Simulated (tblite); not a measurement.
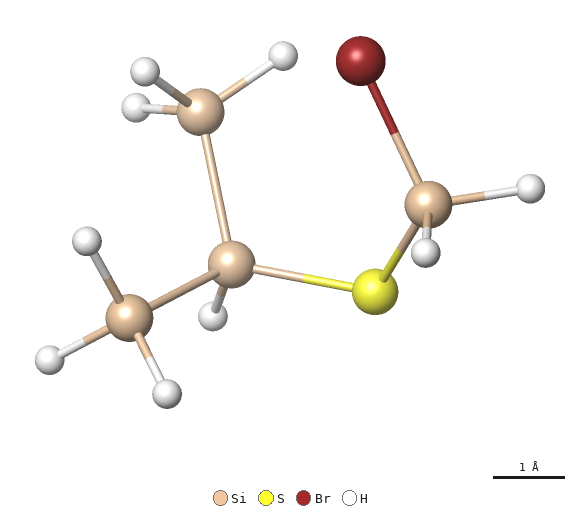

Si₄H₉SBr, before the relaxation. The picture is a ball-and-stick view, seen at a tilt.

The calculation used GFN2-xTB geometry optimisation, gas phase (tblite 0.8.0).

```xyz
15

Si   -2.1125   -0.6746    0.6609
Si   -0.6632   -0.2137   -0.9620
Si   -0.0754    1.9137   -0.7342
S     0.9895   -1.5478   -1.0169
Si    2.4048   -1.2492    0.5675
Br    2.5220    0.8897    1.2341
H    -3.4666   -0.4915    0.0564
H    -2.0556   -2.0569    1.1183
H    -2.0395    0.2851    1.7878
H    -1.3789   -0.3850   -2.2372
H     1.2811    2.1928   -1.1543
H    -0.3697    2.4252    0.6250
H    -0.9759    2.6812   -1.6364
H     3.7381   -1.5796   -0.0076
H     2.1975   -2.1814    1.6766
```

> Predict the outcome.

The largest moves after the best rigid fit, 0.81 Å, are those of Br6 and H15. By element the largest moves are H 0.81 Å, Br 0.81 Å, Si 0.50 Å, S 0.46 Å. Some distances before and after: Si3–Br6 3.416 → 3.976 Å, Si2–Si3 2.219 → 2.337 Å, Si1–Si2 2.224 → 2.332 Å, Si2–S4 2.125 → 2.229 Å. Among the angles between lasting bonds that change: Si1–Si2–Si3 107.2° → 121.4°, S4–Si2–H10 106.4° → 93.8°, H14–Si5–H15 106.2° → 116.0°. Among other motions, groups turn about Si2–S4 by about 30°. Over 100 geometry steps the energy falls by 59.6 kJ/mol.

Final geometry:

```xyz
15

Si   -1.8555   -0.8698    0.8298
Si   -0.6784   -0.0007   -0.9862
Si   -0.0925    2.2591   -1.0895
S     1.1846   -1.1969   -1.2445
Si    2.1187   -1.3903    0.6413
Br    2.0476    0.5255    1.7777
H    -3.2862   -0.6559    0.6139
H    -1.6509   -2.3063    1.0551
H    -1.4716   -0.1863    2.0673
H    -1.2698   -0.4659   -2.2486
H     1.2287    2.5048   -1.6683
H    -0.1313    2.8465    0.2487
H    -1.0871    2.9392   -1.9256
H     3.5182   -1.6660    0.4068
H     1.4214   -2.3290    1.5001
```

The end point in the same view:

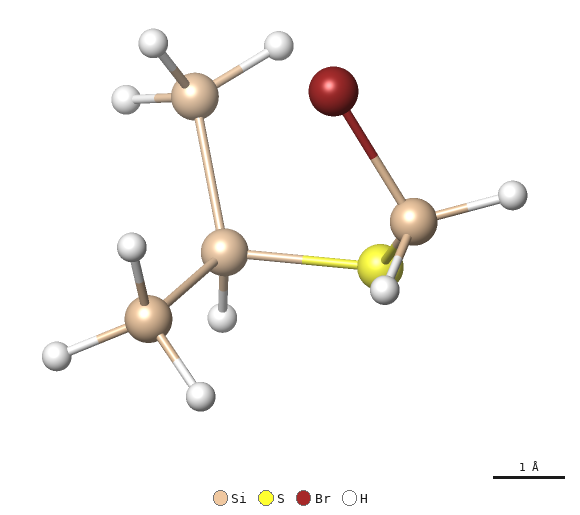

Cost: the GFN2-xTB geometry optimisation behind this (15 atoms in its input) took 2.1 s of wall time on one thread of Arm Neoverse N1, with a peak memory of 0.18 GiB. The host was shared with other jobs, which can slow a run.
